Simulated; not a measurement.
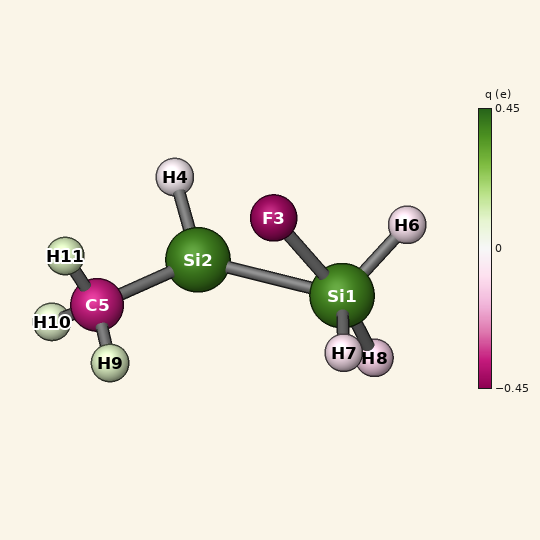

Atoms are coloured by their Mulliken charges. Geometry: start. Level of theory: RKS PBE0-D4/def2-SVP.

Q: Which atom carries the highest charge (most positive or least negative)?

A: Si2 (0.39 e).

Q: And the lowest?

A: F3 (−0.42 e).

List the Mulliken charges.

```json
{"atom": "Si1", "value (e)": "0.38"}
{"atom": "Si2", "value (e)": "0.39"}
{"atom": "F3", "value (e)": "−0.42"}
{"atom": "H4", "value (e)": "−0.03"}
{"atom": "C5", "value (e)": "−0.36"}
{"atom": "H6", "value (e)": "−0.07"}
{"atom": "H7", "value (e)": "−0.08"}
{"atom": "H8", "value (e)": "−0.12"}
{"atom": "H9", "value (e)": "0.11"}
{"atom": "H10", "value (e)": "0.09"}
{"atom": "H11", "value (e)": "0.11"}
```

Mulliken values depend strongly on the basis set and can even reverse the polarity of a bond.

Time and hardware: the PBE0-D4/def2-SVP run behind this (11 atoms in its input) took 56 s (wall time) on 4 threads of Arm Neoverse V1. The host was shared, and the program was a development build.
